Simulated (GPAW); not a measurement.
Property calculation of SiCl3 (charge +1)

System: SiCl3, charge +1.
Method: LDA (PW92)/real-space grid, scalar-relativistic datasets (GPAW 26.7.0).

The geometry comes from this level: PBE0-D4/def2-TZVP.

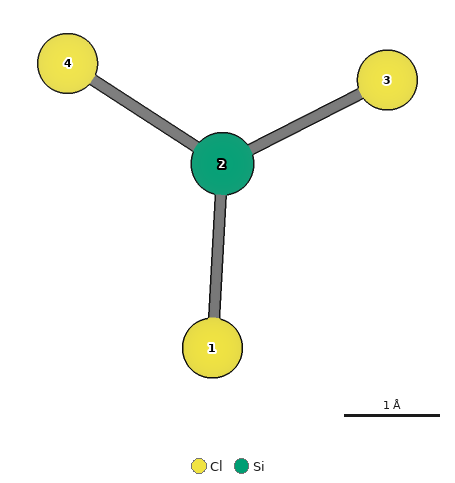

*The input geometry (ball-and-stick view, seen on its broad side; atoms are numbered from 1 in the order of the input).*

The input (gs_sp.py):
```python
from ase.io import read
from gpaw import GPAW

atoms = read("gs.xyz")
atoms.center(vacuum=4.5)

calc = GPAW(mode="fd", xc="LDA", charge=1, h=0.2, maxiter=100, txt="-")
atoms.calc = calc

energy = atoms.get_potential_energy()
print(f"Energy = {energy:.5f} eV")
forces = atoms.get_forces()
print("Forces (eV/Ang)")
for symbol, f in zip(atoms.symbols, forces):
    print(f'{symbol:2} {f[0]:9.4f} {f[1]:9.4f} {f[2]:9.4f}')
homo, lumo = calc.get_homo_lumo()
print(f"HOMO                    {homo:.3f} eV")
print(f"LUMO                    {lumo:.3f} eV")
print(f"Gap = {lumo - homo:.3f} eV")
```

File gs.xyz:
```
4

Cl    -1.556000    -0.622300     0.990900
Si     0.000000    -0.000100    -0.000100
Cl     1.772000    -0.669600     0.449500
Cl    -0.216000     1.292000    -1.440300
```

Run as:
```bash
python3 -u gs_sp.py | tee gs_sp.out
```

Log:
```
__  _  _
 | _ |_)|_||  |
 |__||  | ||/\| - 26.7.0

units:  Angstrom and eV
cores:  1
OpenMP: False

Versions:
  Python: 3.12.14
  ASE:    3.29.0
  Numpy:  2.5.5
  Scipy:  1.18.1
  Libxc:  7.0.0

        _gpaw.cpython-312-aarch64-linux-gnu.so

Input parameters:
  mode=FD(),
  charge=1,
  h=0.2,
  maxiter=100,
  xc=XC(name='LDA')

Diagonalizing LCAO Hamiltonian
Converting LCAO to fd mode
        .-----------------------------.
       /|                             |
      / |                             |
     /  |                             |
    /   |                             |
   /    |                             |
  /     |                             |
 *      |                             |
 |      |                             |
 |      |                             |
 |      |      Cl  Si  Cl             |
 |      |          Cl                 |
 |      |                             |
 |      |                             |
 |      .-----------------------------.
 |     /                             /
 |    /                             /
 |   /                             /
 |  /                             /
 | /                             /
 |/                             /
 *-----------------------------*

Atoms  # Å, Bohr magnetons
|   | symbol |        x |        y |        z |    initial magnetic moments |
|---|--------|----------|----------|----------|-----------------------------|
| 0 |     Cl | 4.500000 | 4.547300 | 6.931200 | ( 0.0000,  0.0000,  0.0000) |
| 1 |     Si | 6.056000 | 5.169500 | 5.940200 | ( 0.0000,  0.0000,  0.0000) |
| 2 |     Cl | 7.828000 | 4.500000 | 6.389800 | ( 0.0000,  0.0000,  0.0000) |
| 3 |     Cl | 5.840000 | 6.461600 | 4.500000 | ( 0.0000,  0.0000,  0.0000) |

Unit cell  # Å
| periodic |         x |         y |         z |   lengths |    angles |
|----------|-----------|-----------|-----------|-----------|-----------|
|       no | 12.328000 |  0.000000 |  0.000000 | 12.328000 | 90.000000 |
|       no |  0.000000 | 10.961600 |  0.000000 | 10.961600 | 90.000000 |
|       no |  0.000000 |  0.000000 | 11.431200 | 11.431200 | 90.000000 |

Number of symmetries: 1
Symmetry operations  # r_c * U_cc + t_c -> r_c
|   | kind |            matrix            |
|---|------|------------------------------|
| 0 |  E   |  1, 0, 0,  0, 1, 0,  0, 0, 1 |

BZ-sampling:
  Number of BZ points: 1
  Number of IBZ points: 1

  Monkhorst-Pack size: [1, 1, 1]
  Monkhorst-Pack shift: [0, 0, 0]

K-points  # in reciprocal-cell coordinates
|   |                                coordinates |     weight |
|---|--------------------------------------------|------------|
| 0 | (  0.00000000,   0.00000000,   0.00000000) | 1.00000000 |

Uniform wave function grid shape: (np.int64(59), np.int64(55), np.int64(55))
Spin-components: 1 (collinear spins)
Bands:           16
Projectors:      20
Spin-degeneracy: 2
Datatype:        float64

  Storage: CPU
  Wave functions: 22_844_800 bytes (22_844_800 per core)

Parallelization:
  kpt:    1
  domain: 1
  band:   1

Density:
  Valence electrons: 25.0
  Components: 1
  Grid points: [60 56 56]
  Charge: 1.0  # |e|

Potential:
  Grid points: [60 56 56]

species:
  Cl:
    name:    Chlorine
    Z:       17.0
    valence: 7
    core:    10
    charge:  0.0  # [|e|]
    file:    Cl.LDA.gz
    compensation charges:
      type: gauss
      rc: 0.25  # [Å]
      lmax: 2
    cutoffs:
      filter: 1.40  # [Å]
      core: 1.49  # [Å]
    projectors
    | kind |    occ | energy [eV] | rcut [Å] |
    |------|--------|-------------|----------|
    |   3s |  2.000 |     -20.688 |    0.794 |
    |   3p |  5.000 |      -8.701 |    0.794 |
    |    s |        |       6.523 |    0.794 |
    |    p |        |      18.511 |    0.794 |
    |    d |        |       0.000 |    0.794 |

    Using partial waves for Cl as LCAO basis

  Si:
    name:    Silicon
    Z:       14.0
    valence: 4
    core:    10
    charge:  0.0  # [|e|]
    file:    Si.LDA.gz
    compensation charges:
      type: gauss
      rc: 0.33  # [Å]
      lmax: 2
    cutoffs:
      filter: 1.86  # [Å]
      core: 2.06  # [Å]
    projectors
    | kind |    occ | energy [eV] | rcut [Å] |
    |------|--------|-------------|----------|
    |   3s |  2.000 |     -10.878 |    1.058 |
    |   3p |  2.000 |      -4.162 |    1.058 |
    |    s |        |      16.334 |    1.058 |
    |    p |        |      23.049 |    1.058 |
    |    d |        |       0.000 |    1.058 |

    Using partial waves for Si as LCAO basis

Reference energy: -45416.102083  # eV

eigensolver:
  PPCG
  Converge bands: occupied
  niter=2

density mixing:
  MSR1-Mixer
  Pratt-step length: 0.05
  Maximum mixing coefficient: 0.75
  Old densities: 10
  SVD Regularization: 0.005
  Good broyden scale: 1.0
  Trust region scale: 1.0
  Backstep threshold: 4.0
  History deletion threshold: 6.0
  Fourier metric: weight=20.0, sigma=0.015

occupation numbers:
  # Zero width

FastPoissonSolver using
    Stencil: 6*3+1=19 point O(h^6) finite-difference Laplacian
    FFT axes: []
    FST axes: [np.int64(1), np.int64(2), np.int64(0)]

xc functional:
  name: None
interpolation: tri-quintic # 5. degree polynomial

Initialization done in: 1.423 s

convergence criteria:
- Maximum [total energy] change in last 3 cyles: 0.0005 eV / valence electron
- Maximum integral of absolute [dens]ity change: 0.0001 electrons / valence electron
- Maximum integral of absolute [eigenst]ate change: 4e-08 eV^2 / valence electron
maximum number of iterations: 100

SCF iterations
|iter     |     time |      energy | eigst |  dens |
|---------|----------|-------------|-------|-------|
|iter:   1| 00:00:02 |   -8.670148 | +0.86 |       |
|iter:   2| 00:00:02 |   -8.644701 | -0.07 | -0.87 |
|iter:   3| 00:00:03 |   -7.612199 | +0.50 | -0.91 |
|iter:   4| 00:00:04 |   -7.097873 | +0.02 | -1.18 |
|iter:   5| 00:00:05 |   -7.070871 | -1.06 | -1.58 |
|iter:   6| 00:00:06 |   -7.068324 | -1.33 | -1.88 |
|iter:   7| 00:00:06 |   -7.068585c| -2.30 | -2.50 |
|iter:   8| 00:00:07 |   -7.068682c| -3.05 | -3.06 |
|iter:   9| 00:00:08 |   -7.068700c| -3.97 | -3.55 |
|iter:  10| 00:00:09 |   -7.068702c| -4.61 | -3.97 |
|iter:  11| 00:00:10 |   -7.068702c| -5.42 | -4.40c|
|iter:  12| 00:00:10 |   -7.068702c| -5.97 | -4.67c|
|iter:  13| 00:00:11 |   -7.068702c| -6.61 | -5.04c|
|iter:  14| 00:00:12 |   -7.068702c| -7.26 | -5.23c|
|iter:  15| 00:00:12 |   -7.068702c| -7.70c| -5.68c|

Converged in 15 steps
SCF loop duration: 11.323 s (0.755 s/step)
Energy contributions relative to reference atoms: (reference = -45416.102083)

Energy contributions:
  Kinetic:           8.939044
  Coulomb:          -7.974580
  Zero:              0.617913
  External:          0.000000
  Xc:               -8.651078
  Entropy:           0.000000
  Spinorbit:         0.000000
  ----------------------------
  Free energy:      -7.068702
  Extrapolated:     -7.068702

dipole moment: (6.052827, 5.159359, 5.948735)  # |e|*Ang

Fermi level: -11.723
Eigenvalues  # (at kpt = [0.000, 0.000, 0.000])
| band index |      eig [eV] | occ [0-2] |
|------------|---------------|-----------|
|          0 |       -28.457 |     2.000 |
|        ... |               |           |
|          4 |       -17.200 |     2.000 |
|          5 |       -17.188 |     2.000 |
|          6 |       -15.951 |     2.000 |
|          7 |       -15.036 |     2.000 |
|          8 |       -15.022 |     2.000 |
|          9 |       -14.796 |     2.000 |
|         10 |       -14.779 |     2.000 |
|         11 |       -14.127 |     2.000 |
|         12 |        -9.319 |     0.000 |
|         13 |        -8.964 |     0.000 |
|         14 |        -5.637 |     0.000 |
|         15 |        -5.631 |     0.000 |

Gap: 4.808 eV
Transition (v -> c):
  (s=0, k=0, n=11, [0.00, 0.00, 0.00]) -> (s=0, k=0, n=12, [0.00, 0.00, 0.00])
No difference between direct/indirect transitions
vacuum-level: 0.000  # V
Energy = -7.06870 eV

Forces  # eV/Ang
|        x |        y |        z |
|----------|----------|----------|
| -0.03564 | -0.00671 |  0.02171 |  # Cl   0
| -0.00811 | -0.02427 |  0.02371 |  # Si   1
|  0.04641 | -0.01641 | -0.01110 |  # Cl   2
|  0.01590 |  0.03613 | -0.01801 |  # Cl   3

Force computation time: 0.060  # s
Forces (eV/Ang)
Cl   -0.0356   -0.0067    0.0217
Si   -0.0081   -0.0243    0.0237
Cl    0.0464   -0.0164   -0.0111
Cl    0.0159    0.0361   -0.0180
HOMO                    -14.127 eV
LUMO                    -9.319 eV
Gap = 4.808 eV
```

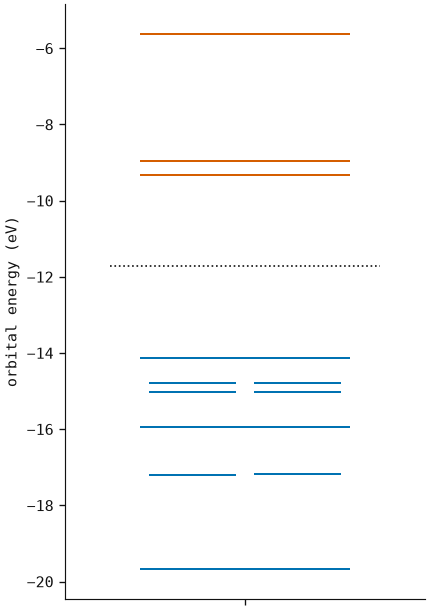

*Orbital energies near the frontier; the dotted line parts filled from empty levels, and levels within 0.02 eV of each other stand side by side.*

Highest filled −14.13 eV, lowest empty −9.32 eV, 4.81 eV apart.

Key numbers:

```tsv
quantity	value
outcome	converged
energy relative to the program's reference atoms	−7.0687 eV
largest force	0.050 eV/Å
HOMO	−14.13 eV
LUMO	−9.32 eV
hardware	1 thread of Arm Neoverse V1, 24 GiB of memory available, shared host
wall time	13 s
peak memory	0.55 GiB
```
